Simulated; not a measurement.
# Electron bands of Cl-GeGe-Cl chair 3 layers in an electric field

Cl-GeGe-Cl chair 3 layers; a = 4.146 Å in the plane. A PBE calculation by the program (a plane-wave cutoff of 420 eV and 12 × 12 × 1 k-points). The field stands at right angles to the layer. Each panel has its zero at its own valence-band top.

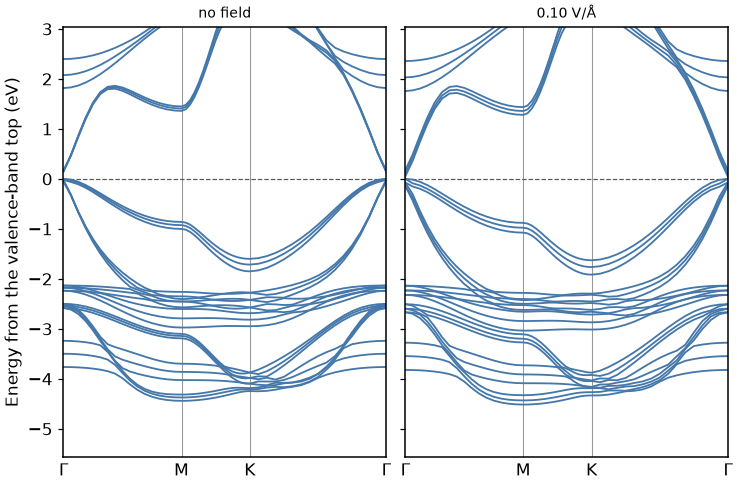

| field | gap on the path (eV) | smallest vertical gap (eV) | valence top | conduction bottom |
| --- | --- | --- | --- | --- |
| no field | 0.14 | 0.14 | Γ | Γ |
| 0.10 V/Å | 0.04 | 0.04 | Γ | Γ |

The gap on this path is largest with no field, 0.14 eV, and smallest with 0.10 V/Å, 0.04 eV. Gaps from PBE tend to fall short of measured ones, often by a third or more. Spin–orbit coupling isn't included.

Measured cost of the runs behind these results (PBE-D3(BJ), GeCl, 12 atoms, k-mesh 12×12×1, cutoff 420 eV), all on 4 threads of Arm Neoverse V1, shared host:

| run | wall time |
| --- | --- |
| SCF, bands and DOS | 1.8 min |
| SCF and bands | 74 s |
